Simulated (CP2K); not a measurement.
# Core excitations of 2-carboxypyridine, part 2 of 2

Aim: the absorption lines of gas-phase 2-carboxypyridine (C K edge), atom by atom, and how they depend on functional, basis and the core-level correction.

CP2K 2026.2; core excitations of 2-carboxypyridine by linear-response TDDFT with core-valence separation.

So far. Step 2 (Geometry): The optimisation converged. Bond lengths (Å): O1–C2 1.226, C2–O3 1.363, C2–C4 1.501, C4–C5 1.401, C4–N9 1.347, C5–C6 1.395, C6–C7 1.396, C7–C8 1.401, C8–N9 1.340, O–H 0.980, C–H 1.089 to 1.093.

## 4. GW2X correction, C K edge

Level of this step: core excitations by linear-response TDDFT with core-valence separation, all-electron GAPW, PBEh(45%), GW2X correction of the core level (CP2K).

Changed: GW2X switched on. The orbitals of the earlier run with this functional and basis are copied in, so most of the SCF is skipped.

File run.inp:

```
&GLOBAL
  PROJECT mol
  RUN_TYPE ENERGY
  PRINT_LEVEL LOW
  PREFERRED_DIAG_LIBRARY SCALAPACK
&END GLOBAL
&FORCE_EVAL
  &DFT
    BASIS_SET_FILE_NAME EMSL_BASIS_SETS
    POTENTIAL_FILE_NAME POTENTIAL
    AUTO_BASIS RI_XAS MEDIUM
    CHARGE 0
    &MGRID
      CUTOFF 300
      REL_CUTOFF 50
      NGRIDS 5
    &END MGRID
    &QS
      METHOD GAPW
    &END QS
    &POISSON
      PERIODIC NONE
      PSOLVER WAVELET
    &END POISSON
    &SCF
      SCF_GUESS RESTART
      EPS_SCF 1.0E-07
      MAX_SCF 60
    &END SCF
    &XC
      &XC_FUNCTIONAL
        &HYB_GGA_XC_PBEH
          _BETA 0.45
        &END HYB_GGA_XC_PBEH
      &END XC_FUNCTIONAL
      &HF
        FRACTION 0.45
        &MEMORY
          MAX_MEMORY 4800
        &END MEMORY
      &END HF
    &END XC
    &XAS_TDP
      &DONOR_STATES
        DEFINE_EXCITED BY_INDEX
        ATOM_LIST 2 4 5 6 7 8
        STATE_TYPES 1s 1s 1s 1s 1s 1s
        N_SEARCH 9
        LOCALIZE
      &END DONOR_STATES
      TAMM_DANCOFF T
      N_EXCITED 30
      GRID C 150 200
      &KERNEL
        RI_REGION 3
        &XC_FUNCTIONAL
          &HYB_GGA_XC_PBEH
            _BETA 0.45
          &END HYB_GGA_XC_PBEH
        &END XC_FUNCTIONAL
        &EXACT_EXCHANGE
          FRACTION 0.45
        &END EXACT_EXCHANGE
      &END KERNEL
      &GW2X
      &END GW2X
    &END XAS_TDP
    &LOCALIZE
    &END LOCALIZE
  &END DFT
  &SUBSYS
    &CELL
      ABC 15 15 15
      PERIODIC NONE
    &END CELL
    &TOPOLOGY
      &CENTER_COORDINATES
      &END CENTER_COORDINATES
    &END TOPOLOGY
    &COORD
      O     2.740809    0.654478    0.871037
      C     2.093809   -0.043647    0.097798
      O     2.670839   -0.912777   -0.780058
      C     0.595981   -0.044341    0.000879
      C    -0.127610    0.837106    0.814565
      C    -1.518898    0.835234    0.719746
      C    -2.126691   -0.043488   -0.178225
      C    -1.312822   -0.887240   -0.944489
      N     0.025293   -0.901264   -0.868027
      H     3.633563   -0.829747   -0.618127
      H     0.409192    1.496526    1.494475
      H    -2.117247    1.506560    1.335276
      H    -3.210071   -0.079621   -0.288292
      H    -1.756148   -1.587779   -1.656559
    &END COORD
    &KIND O
      BASIS_SET aug-cc-pVDZ
      POTENTIAL ALL
    &END KIND
    &KIND C
      BASIS_SET aug-cc-pVDZ
      POTENTIAL ALL
    &END KIND
    &KIND N
      BASIS_SET aug-cc-pVDZ
      POTENTIAL ALL
    &END KIND
    &KIND H
      BASIS_SET aug-cc-pVDZ
      POTENTIAL ALL
    &END KIND
  &END SUBSYS
&END FORCE_EVAL
```

The run is started by

```
$ OMP_NUM_THREADS=2 cp2k.psmp -i run.inp -o run.out
```

Numbers of over 12 decimals in the logs are rounded to 6 here.

The log of the run:

```text
 [... SCF ...]
 Total energy:                                              -436.447145
 [...]
  # Start of calculations for donor state of type 1s for atom   6 of kind C
    The following localized MO(s) have been associated with the donor state(s)
    based on the overlap with the components of a minimal STO basis:
                                             Spin   MO index     overlap(sum)
                                                1          7          0.97723
    The next best overlap for spin 1 is 0.00000 for MO with index    1
    Mulliken population analysis retricted to the associated MO(s) yields:
                                                  Spin  MO index     charge
                                                     1         7      0.976
    - GW2X correction for donor MO with spin  1 and MO index    7:
                             iteration                convergence (eV)
                                     1                       11.090660
                                     2                        2.094199
                                     3                        0.028856
                                     4                        0.000005
      Final GW2X shift for this donor MO (eV):   5.891962
    Calculations done:
    First singlet XAS excitation energy (eV):                287.063638
    Ionization potentials for XPS (GW2X):                    292.941564
  # Start of calculations for donor state of type 1s for atom   8 of kind C
    The following localized MO(s) have been associated with the donor state(s)
    based on the overlap with the components of a minimal STO basis:
                                             Spin   MO index     overlap(sum)
                                                1          6          0.98587
    The next best overlap for spin 1 is 0.00000 for MO with index    1
    Mulliken population analysis retricted to the associated MO(s) yields:
                                                  Spin  MO index     charge
                                                     1         6      0.985
    - GW2X correction for donor MO with spin  1 and MO index    6:
                             iteration                convergence (eV)
[...]
Final GW2X shift for this donor MO (eV):   5.767566
    Calculations done:
    First singlet XAS excitation energy (eV):                287.509976
    Ionization potentials for XPS (GW2X):                    293.211185
  # Computing the RI 3-center Exchange integrals for batch    2(/   3) of 2 atoms of kind: C
  # Start of calculations for donor state of type 1s for atom   5 of kind C
    The following localized MO(s) have been associated with the donor state(s)
    based on the overlap with the components of a minimal STO basis:
                                             Spin   MO index     overlap(sum)
[...]
The following localized MO(s) have been associated with the donor state(s)
    based on the overlap with the components of a minimal STO basis:
                                             Spin   MO index     overlap(sum)
[...]
The next best overlap for spin 1 is 0.00000 for MO with index    1
    Mulliken population analysis retricted to the associated MO(s) yields:
                                                  Spin  MO index     charge
[...]
- GW2X correction for donor MO with spin  1 and MO index    8:
                             iteration                convergence (eV)
[...]
Final GW2X shift for this donor MO (eV):   5.759201
    Calculations done:
    First singlet XAS excitation energy (eV):                286.829886
    Ionization potentials for XPS (GW2X):                    292.621895
  # Computing the RI 3-center Exchange integrals for batch    3(/   3) of 2 atoms of kind: C
  # Start of calculations for donor state of type 1s for atom   2 of kind C
    The following localized MO(s) have been associated with the donor state(s)
    based on the overlap with the components of a minimal STO basis:
                                             Spin   MO index     overlap(sum)
[...]
The next best overlap for spin 1 is 0.00000 for MO with index    1
    Mulliken population analysis retricted to the associated MO(s) yields:
                                                  Spin  MO index     charge
[...]
- GW2X correction for donor MO with spin  1 and MO index    4:
                             iteration                convergence (eV)
[...]
Final GW2X shift for this donor MO (eV):   6.578929
    Calculations done:
    First singlet XAS excitation energy (eV):                289.797690
    Ionization potentials for XPS (GW2X):                    296.617898
  # Start of calculations for donor state of type 1s for atom   4 of kind C
    The following localized MO(s) have been associated with the donor state(s)
    based on the overlap with the components of a minimal STO basis:
                                             Spin   MO index     overlap(sum)
                                                1          5          0.97998
    The next best overlap for spin 1 is 0.00000 for MO with index    1
    Mulliken population analysis retricted to the associated MO(s) yields:
                                                  Spin  MO index     charge
                                                     1         5      0.979
    - GW2X correction for donor MO with spin  1 and MO index    5:
                             iteration                convergence (eV)
[...]
3                        0.030038
                                     4                        0.000005
      Final GW2X shift for this donor MO (eV):   5.532492
    Calculations done:
    First singlet XAS excitation energy (eV):                287.205249
    Ionization potentials for XPS (GW2X):                    293.256077
  !===========================================================================!
  !     End of TDDFPT driven X-rays absorption spectroscopy calculations      !
  !===========================================================================!
 ENERGY| Total FORCE_EVAL ( QS ) energy [hartree]           -434.345315
```

Wall time 80 s (2 threads of Arm Neoverse V1, shared host); peak memory 4 GiB.

The closing ENERGY line (-434.345 Ha) differs from the SCF total energy (-436.447 Ha); it is printed after the GW2X step and isn't used here.

Against PBEh(45%) in aug-cc-pVDZ, the leading lines move by +6.58 eV (C2, to 289.80), +5.53 eV (C4, to 287.20), +5.76 eV (C5, to 286.80), +5.89 eV (C6, to 287.06), +5.76 eV (C7, to 286.83) and +5.77 eV (C8, to 287.51).

| atom | GW2X shift (eV) | core ionisation energy (eV) | leading line (eV) | term value (eV) |
| --- | --- | --- | --- | --- |
| C2 | 6.58 | 296.62 | 289.80 | 6.82 |
| C4 | 5.53 | 293.26 | 287.20 | 6.06 |
| C5 | 5.76 | 292.58 | 286.80 | 5.78 |
| C6 | 5.89 | 292.94 | 287.06 | 5.88 |
| C7 | 5.76 | 292.62 | 286.83 | 5.79 |
| C8 | 5.77 | 293.21 | 287.51 | 5.70 |

## 5. Another basis, C K edge

Changed: basis from aug-cc-pVDZ to pc-2.

File run.inp:

```
&GLOBAL
  PROJECT mol
  RUN_TYPE ENERGY
  PRINT_LEVEL LOW
  PREFERRED_DIAG_LIBRARY SCALAPACK
&END GLOBAL
&FORCE_EVAL
  &DFT
    BASIS_SET_FILE_NAME EMSL_BASIS_SETS
    POTENTIAL_FILE_NAME POTENTIAL
    AUTO_BASIS RI_XAS MEDIUM
    CHARGE 0
    &MGRID
      CUTOFF 300
      REL_CUTOFF 50
      NGRIDS 5
    &END MGRID
    &QS
      METHOD GAPW
    &END QS
    &POISSON
      PERIODIC NONE
      PSOLVER WAVELET
    &END POISSON
    &SCF
      SCF_GUESS ATOMIC
      EPS_SCF 1.0E-07
      MAX_SCF 60
    &END SCF
    &XC
      &XC_FUNCTIONAL
        &HYB_GGA_XC_PBEH
          _BETA 0.45
        &END HYB_GGA_XC_PBEH
      &END XC_FUNCTIONAL
      &HF
        FRACTION 0.45
        &MEMORY
          MAX_MEMORY 4800
        &END MEMORY
      &END HF
    &END XC
    &XAS_TDP
      &DONOR_STATES
        DEFINE_EXCITED BY_INDEX
        ATOM_LIST 2 4 5 6 7 8
        STATE_TYPES 1s 1s 1s 1s 1s 1s
        N_SEARCH 9
        LOCALIZE
      &END DONOR_STATES
      TAMM_DANCOFF T
      N_EXCITED 30
      GRID C 150 200
      &KERNEL
        RI_REGION 3
        &XC_FUNCTIONAL
          &HYB_GGA_XC_PBEH
            _BETA 0.45
          &END HYB_GGA_XC_PBEH
        &END XC_FUNCTIONAL
        &EXACT_EXCHANGE
          FRACTION 0.45
        &END EXACT_EXCHANGE
      &END KERNEL
    &END XAS_TDP
    &LOCALIZE
    &END LOCALIZE
  &END DFT
  &SUBSYS
    &CELL
      ABC 15 15 15
      PERIODIC NONE
    &END CELL
    &TOPOLOGY
      &CENTER_COORDINATES
      &END CENTER_COORDINATES
    &END TOPOLOGY
    &COORD
      O     2.740809    0.654478    0.871037
      C     2.093809   -0.043647    0.097798
      O     2.670839   -0.912777   -0.780058
      C     0.595981   -0.044341    0.000879
      C    -0.127610    0.837106    0.814565
      C    -1.518898    0.835234    0.719746
      C    -2.126691   -0.043488   -0.178225
      C    -1.312822   -0.887240   -0.944489
      N     0.025293   -0.901264   -0.868027
      H     3.633563   -0.829747   -0.618127
      H     0.409192    1.496526    1.494475
      H    -2.117247    1.506560    1.335276
      H    -3.210071   -0.079621   -0.288292
      H    -1.756148   -1.587779   -1.656559
    &END COORD
    &KIND O
      BASIS_SET pc-2
      POTENTIAL ALL
    &END KIND
    &KIND C
      BASIS_SET pc-2
      POTENTIAL ALL
    &END KIND
    &KIND N
      BASIS_SET pc-2
      POTENTIAL ALL
    &END KIND
    &KIND H
      BASIS_SET pc-2
      POTENTIAL ALL
    &END KIND
  &END SUBSYS
&END FORCE_EVAL
```

The log of the run:

```text
 [... SCF ...]
 Total energy:                                              -436.547850
 [...]
  # Start of calculations for donor state of type 1s for atom   6 of kind C
    The following localized MO(s) have been associated with the donor state(s)
    based on the overlap with the components of a minimal STO basis:
                                             Spin   MO index     overlap(sum)
                                                1          7          0.99873
[...]
Mulliken population analysis retricted to the associated MO(s) yields:
                                                  Spin  MO index     charge
                                                     1         5      0.999
    Calculations done:
    First singlet XAS excitation energy (eV):                281.391406
  !===========================================================================!
  !     End of TDDFPT driven X-rays absorption spectroscopy calculations      !
  !===========================================================================!
 ENERGY| Total FORCE_EVAL ( QS ) energy [hartree]           -436.547850
```

Elapsed: 4.4 min, on 2 threads; peak memory 6.3 GiB.

Against PBEh(45%) in aug-cc-pVDZ, the leading lines move by -0.25 eV (C2, to 282.97), -0.28 eV (C4, to 281.39), -0.28 eV (C5, to 280.76), -0.29 eV (C6, to 280.88), -0.29 eV (C7, to 280.78) and -0.29 eV (C8, to 281.45); the strength of C2's goes from 0.0659 to 0.0692.

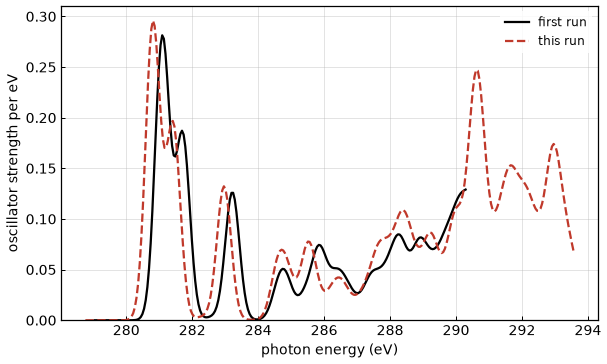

This run beside the first.

## 6. A changed run, C K edge

In this try the input is made faulty on purpose, to show what that does.

File run.inp:

```
&GLOBAL
  PROJECT mol
  RUN_TYPE ENERGY
  PRINT_LEVEL LOW
  PREFERRED_DIAG_LIBRARY SCALAPACK
&END GLOBAL
&FORCE_EVAL
  &DFT
    BASIS_SET_FILE_NAME EMSL_BASIS_SETS
    POTENTIAL_FILE_NAME POTENTIAL
    AUTO_BASIS RI_XAS MEDIUM
    CHARGE 0
    &MGRID
      CUTOFF 300
      REL_CUTOFF 50
      NGRIDS 5
    &END MGRID
    &QS
      METHOD GAPW
    &END QS
    &POISSON
      PERIODIC NONE
      PSOLVER WAVELET
    &END POISSON
    &SCF
      SCF_GUESS ATOMIC
      EPS_SCF 1.0E-07
      MAX_SCF 60
    &END SCF
    &XC
      &XC_FUNCTIONAL
        &HYB_GGA_XC_PBEH
          _BETA 0.45
        &END HYB_GGA_XC_PBEH
      &END XC_FUNCTIONAL
      &HF
        FRACTION 0.45
        &MEMORY
          MAX_MEMORY 4800
        &END MEMORY
      &END HF
    &END XC
    &XAS_TDP
      &DONOR_STATES
        DEFINE_EXCITED BY_INDEX
        ATOM_LIST 2 4 5 6 7 8
        STATE_TYPES 1s 1s 1s 1s 1s 1s
        N_SEARCH 9
        LOCALIZE
      &END DONOR_STATES
      TAMM_DANCOFF T
      N_EXCITED 30
      GRID C 150 200
      &KERNEL
        RI_REGION 3
        &XC_FUNCTIONAL
          &HYB_GGA_XC_PBEH
            _BETA 0.45
          &END HYB_GGA_XC_PBEH
        &END XC_FUNCTIONAL
        &EXACT_EXCHANGE
          FRACTION 0.45
        &END EXACT_EXCHANGE
      &END KERNEL
    &END XAS_TDP
    &LOCALIZE
    &END LOCALIZE
  &END DFT
  &SUBSYS
    &CELL
      ABC 15 15 15
      PERIODIC NONE
    &END CELL
    &TOPOLOGY
      &CENTER_COORDINATES
      &END CENTER_COORDINATES
    &END TOPOLOGY
    &COORD
      O     2.740809    0.654478    0.871037
      C     2.093809   -0.043647    0.097798
      O     2.670839   -0.912777   -0.780058
      C     0.595981   -0.044341    0.000879
      C    -0.127610    0.837106    0.814565
      C    -1.518898    0.835234    0.719746
      C    -2.126691   -0.043488   -0.178225
      C    -1.312822   -0.887240   -0.944489
      N     0.025293   -0.901264   -0.868027
      H     3.633563   -0.829747   -0.618127
      H     0.409192    1.496526    1.494475
      H    -2.117247    1.506560    1.335276
      H    -3.210071   -0.079621   -0.288292
      H    -1.756148   -1.587779   -1.656559
    &END COORD
    &KIND O
      BASIS_SET 3-21G*
      POTENTIAL ALL
    &END KIND
    &KIND C
      BASIS_SET 3-21G*
      POTENTIAL ALL
    &END KIND
    &KIND N
      BASIS_SET 3-21G*
      POTENTIAL ALL
    &END KIND
    &KIND H
      BASIS_SET 3-21G*
      POTENTIAL ALL
    &END KIND
  &END SUBSYS
&END FORCE_EVAL
```

The log of the run:

```text
 [... SCF ...]
 Total energy:                                              -433.963644
 [...]
  # Start of calculations for donor state of type 1s for atom   6 of kind C
    The following localized MO(s) have been associated with the donor state(s)
    based on the overlap with the components of a minimal STO basis:
                                             Spin   MO index     overlap(sum)
                                                1          7          0.98992
[...]
Mulliken population analysis retricted to the associated MO(s) yields:
                                                  Spin  MO index     charge
                                                     1         5      0.994
    Calculations done:
    First singlet XAS excitation energy (eV):                280.512738
  !===========================================================================!
  !     End of TDDFPT driven X-rays absorption spectroscopy calculations      !
  !===========================================================================!
 ENERGY| Total FORCE_EVAL ( QS ) energy [hartree]           -433.963644
```

The job ended after 61 s (2 threads; peak memory 1.8 GiB).

The input has a fault: the basis is far too small. Against PBEh(45%) in aug-cc-pVDZ, the leading lines move by -1.12 eV (C2, to 282.10), -1.16 eV (C4, to 280.51), -1.32 eV (C5, to 279.72), -1.25 eV (C6, to 279.92), -1.33 eV (C7, to 279.74) and -1.28 eV (C8, to 280.46); the strength of C2's goes from 0.0659 to 0.0617.

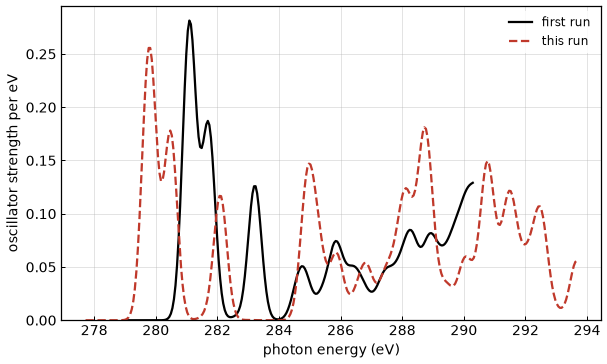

This run beside the first.

## 7. The C K edge level by level

| level | exact exchange (%) | C2 (eV) | C4 (eV) | C5 (eV) | C6 (eV) | C7 (eV) | C8 (eV) |
| --- | --- | --- | --- | --- | --- | --- | --- |
| PBEh(45%) | 45 | 283.22 | 281.67 | 281.04 | 281.17 | 281.07 | 281.74 |
| PBEh(45%) + GW2X | 45 | 289.80 | 287.20 | 286.80 | 287.06 | 286.83 | 287.51 |

Leading lines.

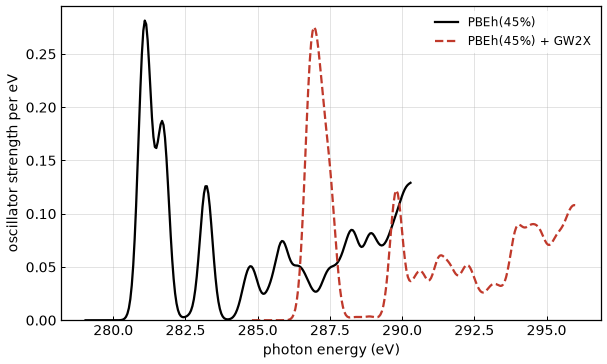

The spectrum at each level.

## 8. Results

- C 1s ionisation energy, PBEh(45%) + GW2X: C2 296.62, C4 293.26, C5 292.58, C6 292.94, C7 292.62 and C8 293.21 eV
- C K edge, leading lines, PBEh(45%) + GW2X: C2 289.80 eV, C4 287.20 eV, C5 286.80 eV, C6 287.06 eV, C7 286.83 eV and C8 287.51 eV

What this shows: At PBEh(45%) + GW2X the leading lines run from C5 (bonded to 2 C and H) to C2 (bonded to C and 2 O) over 3.00 eV. Not shown: PBE at the C K edge, which gave a spurious low root or one that runs against the share of exact exchange. Lines are vertical, at one geometry, with no vibrational structure. GW2X ionisation energies and lines can be off by 1 to 2 eV either way, and a good line position may hide errors that cancel. These values hold no scalar relativity, about 0.1 eV for C 1s. Rydberg lines, and the discretised continuum above threshold, depend on the basis and the box.

[Banner, clock and machine lines of the logs are left out without a mark of their own.]

[Logs are printed without paths, hosts, clocks, repeated set-up lines and the standing remarks that a program may print on its own settings, such as how far it seeks lower states.]

[Hosts, paths, dates, database ids (printed as entryN), source tags and the programs' standing remarks are cut or masked in the printed files.]
